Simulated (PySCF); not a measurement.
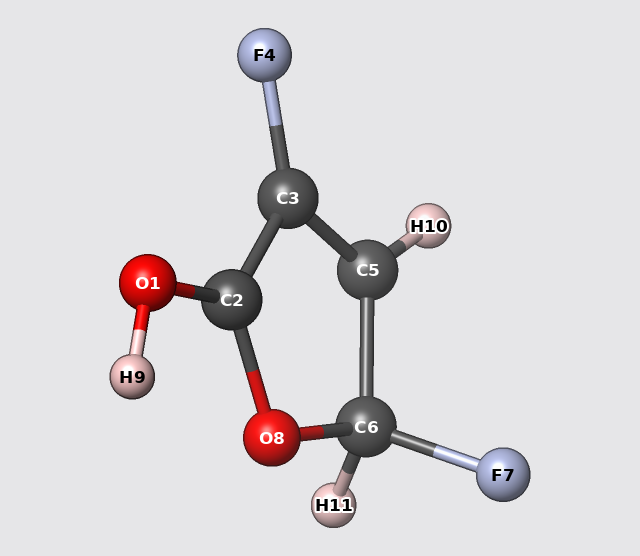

Charge 0, doublet. The geometry was computed by an optimisation with GFN2-xTB. No frequency run is at hand to confirm it as a minimum. Properties computed with UKS B3LYP, pcH-1 on C F H O, non-relativistic (PySCF 2.14.0).

Give the isotropic hyperfine couplings (Fermi-contact term alone) of O1, C2, C3, F4, C5, C6, F7, O8, H9, H10, H11.

```csv
atom,isotope,a_iso (MHz)
O1,17O,−13.4
C2,13C,45.7
C3,13C,−42.3
F4,19F,−15.6
C5,13C,45.2
C6,13C,−6.0
F7,19F,330.8
O8,17O,−7.0
H9,1H,−7.7
H10,1H,−38.0
H11,1H,44.7
```

Run time: the PySCF run behind this (11 atoms in its input) took 29 s (wall time) on one thread of Intel Xeon 6975P-C, with a peak memory of 0.89 GiB. The host was shared with other jobs, which can slow a run.
